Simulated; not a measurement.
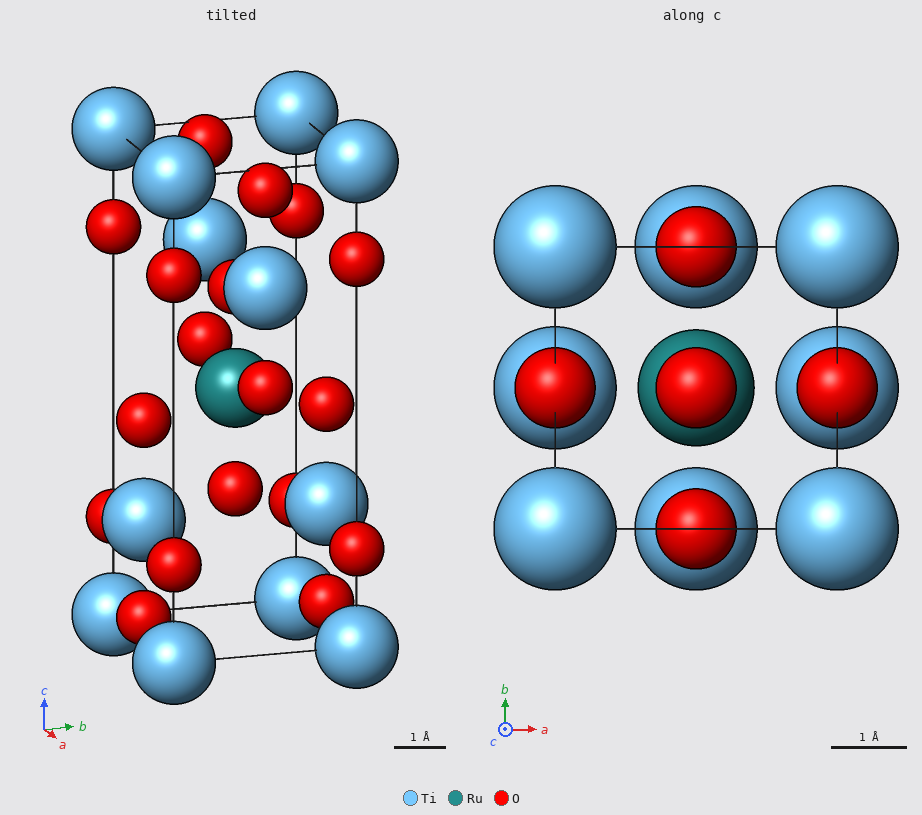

View slightly off an axis and along the c axis, drawn as a spheres-only model. The edges of the conventional unit cell are marked.

Ti$_{3}$RuO$_{8}$, space group P-4m2 (No. 115), a = 3.790 Å, b = 3.790 Å, c = 9.914 Å, α = 90.00°, β = 90.00°, γ = 90.00°. Origin of the cell: a structure type filled with these elements by a generator (whether the compound takes this form wasn't checked). Earlier steps of the study, as a rule a relaxation of our own, may have changed the cell and positions, so they can lie some per cent off the listed ones. It was run through an electronic-structure code as a DFT input.

This one geometry was computed with an electronic-structure code (DFT, plane waves, PAW) at three levels of theory: r2SCAN, PBE+U (U_eff = 4.00 eV on Ti d) and PBE.

Question: Which level gives the highest pressure at this volume, and what does that say about its equilibrium volume?

Answer: Highest: PBE+U (U_eff = 4.00 eV on Ti d) (2.4 GPa), which points to the largest equilibrium volume. Lowest, with the smallest volume: r2SCAN (-4.8 GPa). Levels within 0.5 GPa of each other can't be told apart.

Question: How does the band gap change with the level of theory?

Answer: All levels give a metal.

Question: Collect the results in a table.

Answer:
| level | cutoff (eV) | k-mesh of the run's cell | gap (eV) | pressure (GPa) |
| --- | --- | --- | --- | --- |
| r2SCAN | 500 | 10×10×4 | metal | -4.8 |
| PBE+U (U_eff = 4.00 eV on Ti d) | 420 | 10×10×4 | metal | 2.4 |
| PBE | 420 | 10×10×4 | metal | 0.0 |

Gaps are taken on the k-mesh, the band path or extra points of each run.

Wall-clock times with 12 atoms in the input: PBE single point, 85 s; PBE+U single point, 1.8 min; r2SCAN single point, 2.6 min. They ran on 4 threads of Arm Neoverse V1. Launch command: `dft run input.yaml --threads 4 --pin off --max-ram 8192MiB --backend cpu --events-out ev --progress --plain --runs-dir out`. This isn't a like-for-like benchmark. The hosts were shared with other jobs. The program was a development build.
